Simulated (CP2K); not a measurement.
**GeSiH6O (SMILES [OH][GeH2][SiH3]) at AM1**

What is the energy change on altering one bond length of GeSiH6O at AM1? 

The results are computed with CP2K 2026.2.

4 further runs of the same task are left out: 2 that didn't finish, 2 set aside as unsound or not needed. Runs told in other sessions of the task aren't counted.

**1. The structure to begin with**

GeSiH6O has 9 atoms, charge 0, and is taken as a singlet. SMILES: `[OH][GeH2][SiH3]`. The coordinates come from a PBE0-D4/def2-TZVP relaxation. This is one conformer, not always the lowest.

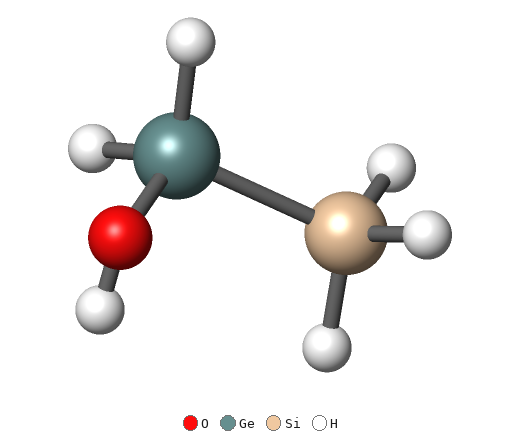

Viewed from a chosen angle; oxygen red, germanium teal, silicon light orange, hydrogen white.

**2. The energy at AM1**

Input file qs.inp:

```
&GLOBAL
  PROJECT qs
  RUN_TYPE ENERGY
  PRINT_LEVEL MEDIUM
&END GLOBAL

&FORCE_EVAL
  METHOD QS
  &DFT
    &QS
      METHOD AM1
      EPS_DEFAULT 1.0E-10
      &SE
        &COULOMB
          CUTOFF [angstrom] 50
          RC_RANGE [angstrom] 0
        &END COULOMB
        &EXCHANGE
          CUTOFF [angstrom] 50
          RC_RANGE [angstrom] 0
        &END EXCHANGE
      &END SE
    &END QS
    ! no periodic images
    &POISSON
      PERIODIC NONE
      POISSON_SOLVER ANALYTIC
    &END POISSON
    &SCF
      SCF_GUESS ATOMIC
      EPS_SCF 1.0E-06
      MAX_SCF 50
      &OT
        MINIMIZER DIIS
        PRECONDITIONER FULL_ALL
      &END OT
      &OUTER_SCF
        EPS_SCF 1.0E-06
        MAX_SCF 10
      &END OUTER_SCF
    &END SCF
    ! extra output
    &PRINT
      &MOMENTS
        PERIODIC F
        REFERENCE COM
        MAX_MOMENT 1
      &END MOMENTS
      &MO_CUBES
        NLUMO 3
        NHOMO -1
        WRITE_CUBE F
      &END MO_CUBES
      &HIRSHFELD OFF
      &END HIRSHFELD
    &END PRINT
  &END DFT
  ! structure
  &SUBSYS
    &CELL
      ABC 14 14.5 14
      PERIODIC NONE
    &END CELL
    &COORD
      O      5.328300     8.257950     5.974500
      Ge     7.080000     8.154350     6.333800
      Si     7.519500     6.244050     7.699700
      H      5.020300     7.522650     5.440300
      H      7.867400     8.086850     5.004900
      H      7.381800     9.481450     7.045200
      H      8.979700     6.121950     7.957700
      H      7.053800     5.018550     6.995600
      H      6.800900     6.358650     8.995100
    &END COORD
  &END SUBSYS
&END FORCE_EVAL
```

Command:

```bash
$ OMP_NUM_THREADS=1 cp2k.psmp -i qs.inp -o qs.out
```

What it wrote:

```text
CP2K| version string:                                       CP2K version 2026.2
[...]
 GLOBAL| Method name                                                        CP2K
[...]
 GLOBAL| Run type                                                         ENERGY
[...]
                             - Atoms:                                          9
[...]
                             - Spherical basis functions:                     18
[...]
 Number of electrons:                                                         20
[...]
     1 OT DIIS     0.15E+00    0.0     0.44580736       -17.5207372498 -1.75E+01
[...]
     7 OT DIIS     0.15E+00    0.0     0.00000063       -20.8947283360 -2.83E-10
  *** SCF run converged in     7 steps ***
  Core-core repulsion energy [eV]:                            868.46463472816811
  Core Hamiltonian energy [eV]:                              -890.28715409246286
  Two-electron integral energy [eV]:                        -1093.50390793246584
  Electronic energy [eV]:                                   -1437.03910805869577
  Total energy [eV]:                                         -568.57447333052767
  Atomic reference energy [eV]:                               566.90848766823751
  Heat of formation [kcal/mol]:                               -38.41854509639318
[...]
 SE_DIPOLE| Moment [Debye]         -1.21987311       0.98631729       0.47253953
 SE_DIPOLE| Derivative [a.u.]       0.00000000       0.00000000       0.00000000
 *** WARNING in qs_scf_post_se.F:140 :: Printing of MO cube files not ***
 *** implemented for Semi-Empirical method.                           ***
 ENERGY| Total FORCE_EVAL ( QS ) energy [hartree]            -20.894728336042917
[...]
```

Wall time 0.5 s (1 thread of Arm Neoverse V2, shared host).

**3. The distorted shape at the same level**

Input file job.inp:

```
&GLOBAL
 PROJECT_NAME job
 RUN_TYPE ENERGY
 PRINT_LEVEL MEDIUM
&END GLOBAL

&FORCE_EVAL
 METHOD QS
 &DFT
  CHARGE 0
  MULTIPLICITY 1
  # Quickstep
  &QS
   METHOD AM1
   EPS_DEFAULT 1.0E-10
   &SE
    &COULOMB
     CUTOFF [angstrom] 50
     RC_RANGE [angstrom] 0
    &END COULOMB
    &EXCHANGE
     CUTOFF [angstrom] 50
     RC_RANGE [angstrom] 0
    &END EXCHANGE
   &END SE
  &END QS
  &POISSON
   PERIODIC NONE
   POISSON_SOLVER ANALYTIC
  &END POISSON
  &SCF
   SCF_GUESS ATOMIC
   EPS_SCF 1.0E-06
   MAX_SCF 50
   &OT ON
    MINIMIZER DIIS
    PRECONDITIONER FULL_ALL
   &END OT
   &OUTER_SCF
    EPS_SCF 1.0E-06
    MAX_SCF 10
   &END OUTER_SCF
  &END SCF
  &PRINT
   &MOMENTS
    PERIODIC F
    REFERENCE COM
    MAX_MOMENT 1
   &END MOMENTS
   &MO_CUBES
    NLUMO 3
    NHOMO -1
    WRITE_CUBE F
   &END MO_CUBES
   &HIRSHFELD OFF
   &END HIRSHFELD
  &END PRINT
 &END DFT
 &SUBSYS
  &CELL
   ABC [angstrom] 14.3 14.5 14.2
   PERIODIC NONE
  &END CELL
  &COORD
   O      5.663101     8.257950     6.177320
   Ge     7.414800     8.154350     6.536620
   Si     7.854301     6.244050     7.902520
   H      4.985500     6.640288     5.002080
   H      8.202200     8.086850     5.207720
   H      7.716600     9.481450     7.248020
   H      9.314501     6.121950     8.160521
   H      7.388601     5.018550     7.198420
   H      7.135700     6.358650     9.197920
  &END COORD
 &END SUBSYS
&END FORCE_EVAL
```

Command:

```bash
$ OMP_NUM_THREADS=1 cp2k.psmp job.inp > job.out
```

What it wrote:

```text
CP2K| version string:                                       CP2K version 2026.2
[...]
 GLOBAL| Method name                                                        CP2K
[...]
 GLOBAL| Run type                                                         ENERGY
[...]
                             - Atoms:                                          9
[...]
                             - Spherical basis functions:                     18
[...]
 Number of electrons:                                                         20
[...]
     1 OT DIIS     0.15E+00    0.0     0.38414616       -17.9334780767 -1.79E+01
[...]
     8 OT DIIS     0.15E+00    0.0     0.00000048       -20.6621361583 -2.18E-10
  *** SCF run converged in     8 steps ***
  Core-core repulsion energy [eV]:                            827.64673889320113
  Core Hamiltonian energy [eV]:                              -882.56325977355175
  Two-electron integral energy [eV]:                        -1014.65759483776731
  Electronic energy [eV]:                                   -1389.89205719243546
  Total energy [eV]:                                         -562.24531829923433
  Atomic reference energy [eV]:                               566.90848766823751
  Heat of formation [kcal/mol]:                               107.53524880214263
[...]
 SE_DIPOLE| Moment [Debye]          0.22507146       2.02028738       1.76986887
 SE_DIPOLE| Derivative [a.u.]       0.00000000       0.00000000       0.00000000
 *** WARNING in qs_scf_post_se.F:140 :: Printing of MO cube files not ***
 *** implemented for Semi-Empirical method.                           ***
 ENERGY| Total FORCE_EVAL ( QS ) energy [hartree]            -20.662136158274333
[...]
```

Run time: 0.52 s. Hardware: 1 thread of Arm Neoverse V2, shared host.

**4. What came out**

Level: AM1.

| quantity | value |
| --- | --- |
| first shape: total energy | -20.89473 Eh |
| first shape: dipole moment | 1.64 D |
| first shape: heat of formation | -38.4 kcal/mol |
| distorted shape: total energy | -20.66214 Eh |
| distorted shape: dipole moment | 2.70 D |
| distorted shape: heat of formation | 107.5 kcal/mol |
| energy change with the O1–H4 bond stretched from 0.960 to 2.111 Å | 6.329 eV |

What this shows: One bond (distorted shape) is far stretched, which a spin-restricted single reference describes badly. With the O1–H4 bond stretched from 0.960 to 2.111 Å the energy rises by 6.33 eV (146 kcal/mol). The first shape isn't relaxed at this level, so the change isn't measured from a minimum. A restricted reference can't describe the breaking bond well at this length.
